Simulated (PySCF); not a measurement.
## Geometry relaxation of CH3

The run: geometry relaxation of CH3, multiplicity 2. Method and program: PBE0/def2-TZVP, UKS, dispersion D4 (PySCF 2.14.0).

Figures and captions count atoms from 1; the log counts them from 0 in places.

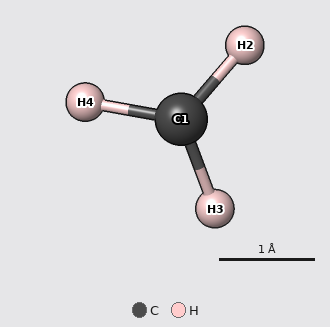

The structure as given in the input (ball-and-stick view, seen on its broad side; atoms are numbered from 1 in the order of the input). Bond lengths as drawn: C–H 1.07 to 1.10 Å.

### Results in brief

```json
{"quantity": "outcome", "value": "converged"}
{"quantity": "total energy", "value": "−39.799538 hartree"}
{"quantity": "dispersion energy", "value": "−0.000478 hartree"}
{"quantity": "basis functions", "value": "49"}
{"quantity": "⟨S²⟩", "value": "0.755"}
{"quantity": "dipole moment", "value": "0.00 D"}
{"quantity": "hardware", "value": "1 thread of Arm Neoverse N1, 112 GiB of memory available, shared host"}
{"quantity": "wall time", "value": "50 s"}
{"quantity": "peak memory", "value": "0.53 GiB"}
```

### Input (run.py)
```python
from pyscf import gto, dft
from pyscf.geomopt.geometric_solver import kernel as optimise

mol = gto.M(
    atom='''
C   -0.772142   0.842520  -0.613190
H   -1.622728   0.181282  -0.604592
H   -0.901428   1.546105   0.223489
H   -0.702859   1.396165  -1.530988
''',
    max_memory=1860,
    spin=1,
    charge=0,
    basis='def2-tzvp',
    verbose=3,
)

ks = dft.UKS(mol)
ks.xc = 'pbe0'
ks = ks.density_fit(auxbasis='def2-universal-jkfit')
ks.grids.level = 4
ks.disp = 'd4'
ks.max_cycle = 100
ks.conv_tol = 1e-09
converged, mol_eq = optimise(ks, maxsteps=80)
print('converged:', converged)
print(mol_eq.tostring())

ks.reset(mol_eq)
mol = mol_eq
ks.kernel()
e_final = ks.e_tot
print('E(%s) = %.9f' % ('PBE0', e_final))
```

Run as:
```bash
OMP_NUM_THREADS=1 python run.py
```

### What the program printed
```
#|     Arguments passed to driver run_optimizer():      |#
customengine              <pyscf.geomopt.geometric_solver.PySCFEngine object>
maxiter                   80
----------------------------------------------------------
Custom engine selected.
Bonds will be generated from interatomic distances less than 1.20 times sum of covalent radii
12 internal coordinates being used (instead of 12 Cartesians)
Internal coordinate system (atoms numbered from 1):
Distance 1-2
Distance 1-3
Distance 1-4
Angle 2-1-3
Angle 2-1-4
Angle 3-1-4
Translation-X 1-4
Translation-Y 1-4
Translation-Z 1-4
Rotation-A 1-4
Rotation-B 1-4
Rotation-C 1-4
<class 'geometric.internal.Distance'> : 3
<class 'geometric.internal.Angle'> : 3
<class 'geometric.internal.TranslationX'> : 1
<class 'geometric.internal.TranslationY'> : 1
<class 'geometric.internal.TranslationZ'> : 1
<class 'geometric.internal.RotationA'> : 1
<class 'geometric.internal.RotationB'> : 1
<class 'geometric.internal.RotationC'> : 1
> ===== Optimization Info: ====
> Job type: Energy minimization
> Maximum number of optimization cycles: 80
> Initial / maximum trust radius (Angstrom): 0.100 / 0.300
> Convergence Criteria:
> Will converge when all 5 criteria are reached:
>  |Delta-E| < 1.00e-06
>  RMS-Grad  < 3.00e-04
>  Max-Grad  < 4.50e-04
>  RMS-Disp  < 1.20e-03
>  Max-Disp  < 1.80e-03
> === End Optimization Info ===

Geometry optimization cycle 1
Cartesian coordinates (Angstrom)
 Atom        New coordinates             dX        dY        dZ
   C  -0.772142   0.842520  -0.613190    0.000000  0.000000  0.000000
   H  -1.622728   0.181282  -0.604592    0.000000  0.000000  0.000000
   H  -0.901428   1.546105   0.223489    0.000000  0.000000  0.000000
   H  -0.702859   1.396165  -1.530988    0.000000  0.000000  0.000000

WARN: Mole.unit (angstrom) is changed to Bohr

WARN: HOMO -0.229468015440613 >= LUMO -0.229468015440613

converged SCF energy = -39.7877209954172  <S^2> = 0.75343031  2S+1 = 2.0034274
--------------- DFUKS_Scanner gradients ---------------
         x                y                z
0 C     0.0307915045    -0.0273710607    -0.0132447625
1 H    -0.0030002352     0.0173779236     0.0020276841
2 H    -0.0149775316     0.0078528664    -0.0007602949
3 H    -0.0128138331     0.0021399865     0.0119776766
----------------------------------------------
cycle 1: E = -39.7877209954  dE = -39.7877  norm(grad) = 0.0527886
Step    0 : Gradient = 2.639e-02/4.327e-02 (rms/max) Energy = -39.7877209954
Hessian Eigenvalues: 5.00000e-02 5.00000e-02 5.00000e-02 ... 3.35929e-01 3.63094e-01 3.67175e-01

Geometry optimization cycle 2
Cartesian coordinates (Angstrom)
 Atom        New coordinates             dX        dY        dZ
   C  -0.898189   0.925869  -0.621345   -0.126047  0.083349 -0.008155
   H  -1.611363   0.104324  -0.604964    0.011365 -0.076958 -0.000372
   H  -0.846624   1.550238   0.273416    0.054804  0.004133  0.049927
   H  -0.642979   1.385647  -1.572395    0.059880 -0.010518 -0.041407
converged SCF energy = -39.7980092621258  <S^2> = 0.75431575  2S+1 = 2.0043111
--------------- DFUKS_Scanner gradients ---------------
         x                y                z
0 C     0.0099669241    -0.0079084554    -0.0036413447
1 H    -0.0053533989    -0.0007533827     0.0014200274
2 H    -0.0030954821     0.0048148710     0.0047520719
3 H    -0.0015181160     0.0038472309    -0.0025306573
----------------------------------------------
cycle 2: E = -39.7980092621  dE = -0.0102883  norm(grad) = 0.0168891
Step    1 : Displace = 9.985e-02/1.513e-01 (rms/max) Trust = 1.000e-01 (=) Grad = 8.445e-03/1.323e-02 (rms/max) E (change) = -39.7980092621 (-1.029e-02) Quality = 1.163
Hessian Eigenvalues: 5.00000e-02 5.00000e-02 5.00000e-02 ... 3.34180e-01 3.64909e-01 3.97282e-01

Geometry optimization cycle 3
Cartesian coordinates (Angstrom)
 Atom        New coordinates             dX        dY        dZ
   C  -1.074164   1.038882  -0.642830   -0.175976  0.113013 -0.021485
   H  -1.567491   0.041211  -0.602257    0.043872 -0.063114  0.002707
   H  -0.782209   1.532289   0.307952    0.064415 -0.017950  0.034535
   H  -0.575286   1.353673  -1.588155    0.067693 -0.031973 -0.015760
converged SCF energy = -39.7970012931944  <S^2> = 0.75478958  2S+1 = 2.0047839
--------------- DFUKS_Scanner gradients ---------------
         x                y                z
0 C    -0.0095004728     0.0070356601     0.0003488576
1 H    -0.0076981266    -0.0194148749     0.0009977988
2 H     0.0063567866     0.0073652064     0.0162048096
3 H     0.0108417811     0.0050140959    -0.0175517033
----------------------------------------------
cycle 3: E = -39.7970012932  dE = 0.00100797  norm(grad) = 0.0372166
Step    2 : Displace = 1.241e-01/2.102e-01 (rms/max) Trust = 1.414e-01 (+) Grad = 1.861e-02/2.123e-02 (rms/max) E (change) = -39.7970012932 (+1.008e-03) Quality = 0.858
Failed inverse iteration - checking coordinate system
Internal coordinate system may have changed
-- Added: --
Out-of-Plane 1-2-3-4
-- Deleted: --
Angle 2-1-3
Refreshing coordinate system and resetting rotations
Updating Hessian using 2 steps from history
Hessian Eigenvalues: 1.72692e-02 4.97973e-02 5.00000e-02 ... 3.39292e-01 3.65599e-01 4.04663e-01

Geometry optimization cycle 4
Cartesian coordinates (Angstrom)
 Atom        New coordinates             dX        dY        dZ
   C  -1.025215   0.963426  -0.572256    0.048949 -0.075456  0.070574
   H  -1.585647   0.047595  -0.702752   -0.018156  0.006385 -0.100495
   H  -0.758221   1.620077   0.258147    0.023989  0.087788 -0.049804
   H  -0.630068   1.334950  -1.508421   -0.054782 -0.018724  0.079733
converged SCF energy = -39.793803725828  <S^2> = 0.75481065  2S+1 = 2.0048049
--------------- DFUKS_Scanner gradients ---------------
         x                y                z
0 C    -0.0119895167    -0.0140599645     0.0187069342
1 H     0.0019627838    -0.0018186436    -0.0179569130
2 H     0.0113083840     0.0167170522    -0.0044316890
3 H    -0.0012817030    -0.0008382394     0.0036819597
----------------------------------------------
cycle 4: E = -39.7938037258  dE = 0.00319757  norm(grad) = 0.0382606
Step    3 : Displace = 1.049e-01/1.143e-01 (rms/max) Trust = 2.000e-01 (+) Grad = 1.913e-02/2.629e-02 (rms/max) E (change) = -39.7938037258 (+3.198e-03) Quality = -1.331
Rejecting step - quality is lower than -1.0
Hessian Eigenvalues: 1.72692e-02 4.97973e-02 5.00000e-02 ... 3.39292e-01 3.65599e-01 4.04663e-01

Geometry optimization cycle 5
Cartesian coordinates (Angstrom)
 Atom        New coordinates             dX        dY        dZ
   C  -1.041491   1.001744  -0.613770   -0.016276  0.038318 -0.041515
   H  -1.573616   0.054771  -0.642857    0.012031  0.007175  0.059895
   H  -0.778684   1.564403   0.279647   -0.020463 -0.055674  0.021500
   H  -0.605359   1.345134  -1.548306    0.024709  0.010184 -0.039884
converged SCF energy = -39.7984553595071  <S^2> = 0.75470408  2S+1 = 2.0046986
--------------- DFUKS_Scanner gradients ---------------
         x                y                z
0 C    -0.0068407267    -0.0029139540     0.0085211079
1 H    -0.0010309230    -0.0051790192    -0.0073275664
2 H     0.0057722145     0.0077334688     0.0008884468
3 H     0.0020995413     0.0003595609    -0.0020819166
----------------------------------------------
cycle 5: E = -39.7984553595  dE = -0.00465163  norm(grad) = 0.0176709
Step    4 : Displace = 4.892e-02/5.737e-02 (rms/max) Trust = 5.245e-02 (x) Grad = 8.835e-03/1.131e-02 (rms/max) E (change) = -39.7984553595 (-1.454e-03) Quality = 0.679
Hessian Eigenvalues: 2.37815e-02 5.00000e-02 5.00000e-02 ... 3.37014e-01 3.42390e-01 3.72637e-01

Geometry optimization cycle 6
Cartesian coordinates (Angstrom)
 Atom        New coordinates             dX        dY        dZ
   C  -1.027648   1.014937  -0.643361    0.013843  0.013194 -0.029590
   H  -1.558347   0.090649  -0.591252    0.015269  0.035878  0.051605
   H  -0.811907   1.507674   0.273501   -0.033223 -0.056729 -0.006146
   H  -0.601249   1.352791  -1.564175    0.004111  0.007657 -0.015870
converged SCF energy = -39.798889284956  <S^2> = 0.75444878  2S+1 = 2.0044438
--------------- DFUKS_Scanner gradients ---------------
         x                y                z
0 C     0.0000722344     0.0029132357     0.0007790583
1 H     0.0055431820     0.0085156197     0.0026459036
2 H    -0.0034185546    -0.0087456093    -0.0096929679
3 H    -0.0021968598    -0.0026831710     0.0062678371
----------------------------------------------
cycle 6: E = -39.798889285  dE = -0.000433925  norm(grad) = 0.0187824
Step    5 : Displace = 5.027e-02/6.602e-02 (rms/max) Trust = 5.245e-02 (=) Grad = 9.391e-03/1.350e-02 (rms/max) E (change) = -39.7988892850 (-4.339e-04) Quality = 0.166
Hessian Eigenvalues: 4.23199e-02 5.00000e-02 5.00000e-02 ... 3.38262e-01 3.49690e-01 3.84809e-01

Geometry optimization cycle 7
Cartesian coordinates (Angstrom)
 Atom        New coordinates             dX        dY        dZ
   C  -1.015189   1.000872  -0.633573    0.012459 -0.014066  0.009787
   H  -1.572772   0.076505  -0.606879   -0.014425 -0.014145 -0.015627
   H  -0.805972   1.532077   0.283124    0.005935  0.024403  0.009623
   H  -0.605220   1.356598  -1.567956   -0.003972  0.003807 -0.003780
converged SCF energy = -39.7995106445114  <S^2> = 0.75464146  2S+1 = 2.0046361
--------------- DFUKS_Scanner gradients ---------------
         x                y                z
0 C    -0.0012230344     0.0003504467     0.0002852704
1 H     0.0004160353    -0.0000668097     0.0000059335
2 H     0.0003427159    -0.0002077276    -0.0000696591
3 H     0.0004643795    -0.0000759389    -0.0002214868
----------------------------------------------
cycle 7: E = -39.7995106445  dE = -0.00062136  norm(grad) = 0.00152103
Step    6 : Displace = 2.162e-02/2.687e-02 (rms/max) Trust = 2.513e-02 (-) Grad = 7.605e-04/1.304e-03 (rms/max) E (change) = -39.7995106445 (-6.214e-04) Quality = 1.012
Hessian Eigenvalues: 3.91566e-02 5.00000e-02 5.00000e-02 ... 3.40437e-01 3.57002e-01 3.86330e-01

Geometry optimization cycle 8
Cartesian coordinates (Angstrom)
 Atom        New coordinates             dX        dY        dZ
   C  -1.004697   0.994605  -0.632277    0.010492 -0.006267  0.001297
   H  -1.576216   0.078761  -0.607111   -0.003444  0.002257 -0.000233
   H  -0.809471   1.533854   0.282615   -0.003499  0.001777 -0.000510
   H  -0.608773   1.358834  -1.568513   -0.003553  0.002235 -0.000557
converged SCF energy = -39.7995346141494  <S^2> = 0.75464755  2S+1 = 2.0046422
--------------- DFUKS_Scanner gradients ---------------
         x                y                z
0 C    -0.0002925728     0.0002146353    -0.0000981766
1 H     0.0001786470     0.0000639196     0.0000588228
2 H     0.0000602033    -0.0001758588    -0.0001349825
3 H     0.0000538265    -0.0001027540     0.0001745218
----------------------------------------------
cycle 8: E = -39.7995346141  dE = -2.39696e-05  norm(grad) = 0.000526736
Step    7 : Displace = 7.099e-03/1.229e-02 (rms/max) Trust = 3.555e-02 (+) Grad = 2.634e-04/3.759e-04 (rms/max) E (change) = -39.7995346141 (-2.397e-05) Quality = 1.306
Hessian Eigenvalues: 2.67197e-02 5.00000e-02 5.00000e-02 ... 3.41380e-01 3.63466e-01 3.85425e-01

Geometry optimization cycle 9
Cartesian coordinates (Angstrom)
 Atom        New coordinates             dX        dY        dZ
   C  -0.999852   0.991637  -0.631531    0.004845 -0.002968  0.000745
   H  -1.577914   0.079662  -0.607297   -0.001698  0.000901 -0.000186
   H  -0.811065   1.534840   0.282645   -0.001594  0.000986  0.000031
   H  -0.610334   1.359919  -1.569115   -0.001560  0.001085 -0.000602
converged SCF energy = -39.7995374752998  <S^2> = 0.75465129  2S+1 = 2.0046459
--------------- DFUKS_Scanner gradients ---------------
         x                y                z
0 C     0.0000191352     0.0000264378    -0.0000790425
1 H     0.0000055479     0.0000196451     0.0000624431
2 H    -0.0000291655    -0.0000504007     0.0000065609
3 H     0.0000045832     0.0000042463     0.0000102662
----------------------------------------------
cycle 9: E = -39.7995374753  dE = -2.86115e-06  norm(grad) = 0.000123317
Step    8 : Displace = 3.319e-03/5.733e-03 (rms/max) Trust = 5.027e-02 (+) Grad = 6.166e-05/8.552e-05 (rms/max) E (change) = -39.7995374753 (-2.861e-06) Quality = 1.017
Hessian Eigenvalues: 2.65540e-02 4.99997e-02 5.00000e-02 ... 3.41469e-01 3.62487e-01 3.79954e-01

Geometry optimization cycle 10
Cartesian coordinates (Angstrom)
 Atom        New coordinates             dX        dY        dZ
   C  -0.999812   0.991517  -0.631337    0.000040 -0.000120  0.000194
   H  -1.577974   0.079579  -0.607603   -0.000061 -0.000083 -0.000306
   H  -0.810944   1.535118   0.282606    0.000121  0.000278 -0.000039
   H  -0.610438   1.359848  -1.568974   -0.000105 -0.000071  0.000141
converged SCF energy = -39.7995375285468  <S^2> = 0.75465143  2S+1 = 2.004646
--------------- DFUKS_Scanner gradients ---------------
         x                y                z
0 C     0.0000007328    -0.0000013856    -0.0000097114
1 H     0.0000020615     0.0000036665     0.0000016980
2 H     0.0000003565    -0.0000008994    -0.0000052654
3 H    -0.0000030508    -0.0000014550     0.0000135069
----------------------------------------------
cycle 10: E = -39.7995375285  dE = -5.3247e-08  norm(grad) = 1.84354e-05
```

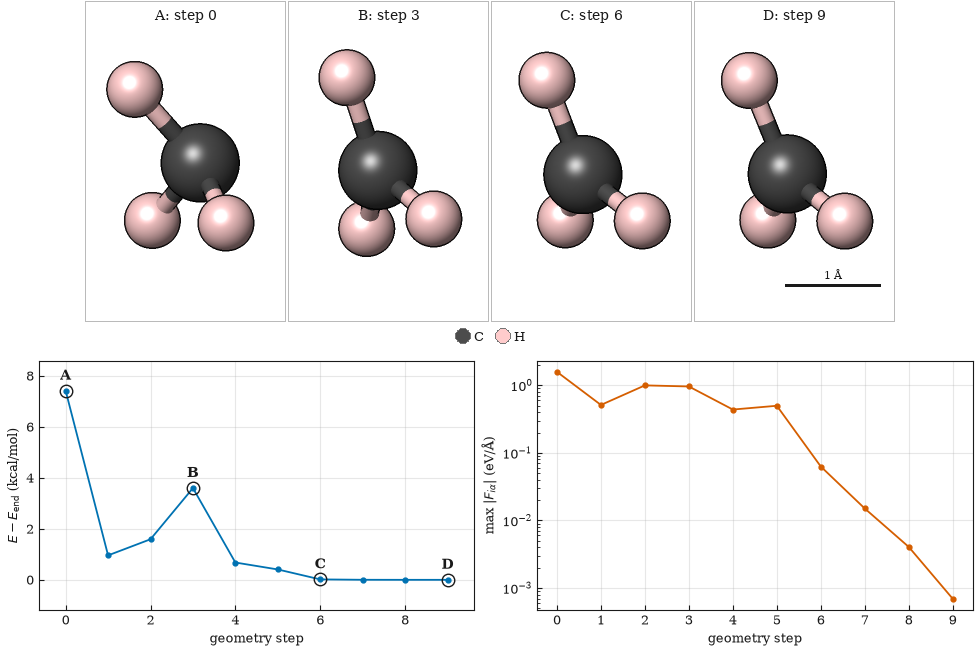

Frames of the relaxation (ball-and-stick view, seen at an oblique angle) above the curves, on which the letters mark them (steps are counted from 0).

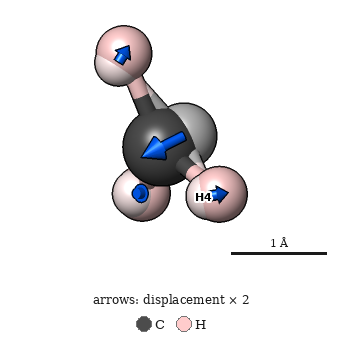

Start (faint) and end (solid) with the displacements as blue arrows, magnified 2 times (ball-and-stick view, seen at an oblique angle). The two geometries are laid on each other by the best rigid fit. The largest move after the best rigid fit is that of C1, 0.27 Å. Largest moves by element: C 0.27 Å, H 0.11 Å. Distances before and after: C1–H3 1.101 → 1.080 Å, C1–H4 1.074 → 1.080 Å. Among the angles that change: H2–C1–H3 107.1° → 120.0°, H3–C1–H4 109.1° → 120.0°, H2–C1–H4 112.0° → 120.0°. Over 9 geometry steps the energy falls by 7.41 kcal/mol. The largest force component goes from 1.6 to 0.00069 eV/Å. (Atoms are counted from 1 in the order of the input.)

```
Step    9 : Displace = 2.678e-04/3.195e-04 (rms/max) Trust = 7.109e-02 (+) Grad = 9.218e-06/1.392e-05 (rms/max) E (change) = -39.7995375285 (-5.325e-08) Quality = 1.008
Hessian Eigenvalues: 2.65540e-02 4.99997e-02 5.00000e-02 ... 3.41469e-01 3.62487e-01 3.79954e-01
Converged! =D

converged: True
C          -0.99981192        0.99151658       -0.63133739
H          -1.57797406        0.07957932       -0.60760334
H          -0.81094401        1.53511818        0.28260611
H          -0.61043817        1.35984781       -1.56897366

WARN: HOMO -0.203145178915495 >= LUMO -0.203145178915495

converged SCF energy = -39.7995375285726  <S^2> = 0.75465144  2S+1 = 2.004646
E(PBE0) = -39.799537529
```

### Trajectory as extended XYZ (Å, eV, eV/Å), 10 frames, from step=0 to step=9
```
4
Properties=species:S:1:pos:R:3:forces:R:3 step=0 energy=-1082.67904
C    -0.7721    0.8425   -0.6132   -1.5834   1.4075   0.6811
H    -1.6227    0.1813   -0.6046    0.1543  -0.8936  -0.1043
H    -0.9014    1.5461    0.2235    0.7702  -0.4038   0.0391
H    -0.7029    1.3962   -1.5310    0.6589  -0.1100  -0.6159
4
Properties=species:S:1:pos:R:3:forces:R:3 step=1 energy=-1082.95900
C    -0.8982    0.9259   -0.6213   -0.5125   0.4067   0.1872
H    -1.6114    0.1043   -0.6050    0.2753   0.0387  -0.0730
H    -0.8466    1.5502    0.2734    0.1592  -0.2476  -0.2444
H    -0.6430    1.3856   -1.5724    0.0781  -0.1978   0.1301
4
Properties=species:S:1:pos:R:3:forces:R:3 step=2 energy=-1082.93157
C    -1.0742    1.0389   -0.6428    0.4885  -0.3618  -0.0179
H    -1.5675    0.0412   -0.6023    0.3959   0.9984  -0.0513
H    -0.7822    1.5323    0.3080   -0.3269  -0.3787  -0.8333
H    -0.5753    1.3537   -1.5882   -0.5575  -0.2578   0.9025
4
Properties=species:S:1:pos:R:3:forces:R:3 step=3 energy=-1082.84456
C    -1.0252    0.9634   -0.5723    0.6165   0.7230  -0.9619
H    -1.5856    0.0476   -0.7028   -0.1009   0.0935   0.9234
H    -0.7582    1.6201    0.2581   -0.5815  -0.8596   0.2279
H    -0.6301    1.3350   -1.5084    0.0659   0.0431  -0.1893
4
Properties=species:S:1:pos:R:3:forces:R:3 step=4 energy=-1082.97114
C    -1.0415    1.0017   -0.6138    0.3518   0.1498  -0.4382
H    -1.5736    0.0548   -0.6429    0.0530   0.2663   0.3768
H    -0.7787    1.5644    0.2796   -0.2968  -0.3977  -0.0457
H    -0.6054    1.3451   -1.5483   -0.1080  -0.0185   0.1071
4
Properties=species:S:1:pos:R:3:forces:R:3 step=5 energy=-1082.98295
C    -1.0276    1.0149   -0.6434   -0.0037  -0.1498  -0.0401
H    -1.5583    0.0906   -0.5913   -0.2850  -0.4379  -0.1361
H    -0.8119    1.5077    0.2735    0.1758   0.4497   0.4984
H    -0.6012    1.3528   -1.5642    0.1130   0.1380  -0.3223
4
Properties=species:S:1:pos:R:3:forces:R:3 step=6 energy=-1082.99986
C    -1.0152    1.0009   -0.6336    0.0629  -0.0180  -0.0147
H    -1.5728    0.0765   -0.6069   -0.0214   0.0034  -0.0003
H    -0.8060    1.5321    0.2831   -0.0176   0.0107   0.0036
H    -0.6052    1.3566   -1.5680   -0.0239   0.0039   0.0114
4
Properties=species:S:1:pos:R:3:forces:R:3 step=7 energy=-1083.00051
C    -1.0047    0.9946   -0.6323    0.0150  -0.0110   0.0050
H    -1.5762    0.0788   -0.6071   -0.0092  -0.0033  -0.0030
H    -0.8095    1.5339    0.2826   -0.0031   0.0090   0.0069
H    -0.6088    1.3588   -1.5685   -0.0028   0.0053  -0.0090
4
Properties=species:S:1:pos:R:3:forces:R:3 step=8 energy=-1083.00059
C    -0.9999    0.9916   -0.6315   -0.0010  -0.0014   0.0041
H    -1.5779    0.0797   -0.6073   -0.0003  -0.0010  -0.0032
H    -0.8111    1.5348    0.2826    0.0015   0.0026  -0.0003
H    -0.6103    1.3599   -1.5691   -0.0002  -0.0002  -0.0005
4
Properties=species:S:1:pos:R:3:forces:R:3 step=9 energy=-1083.00059
C    -0.9998    0.9915   -0.6313    0.0000   0.0001   0.0005
H    -1.5780    0.0796   -0.6076   -0.0001  -0.0002  -0.0001
H    -0.8109    1.5351    0.2826    0.0000   0.0000   0.0003
H    -0.6104    1.3598   -1.5690    0.0002   0.0001  -0.0007
```
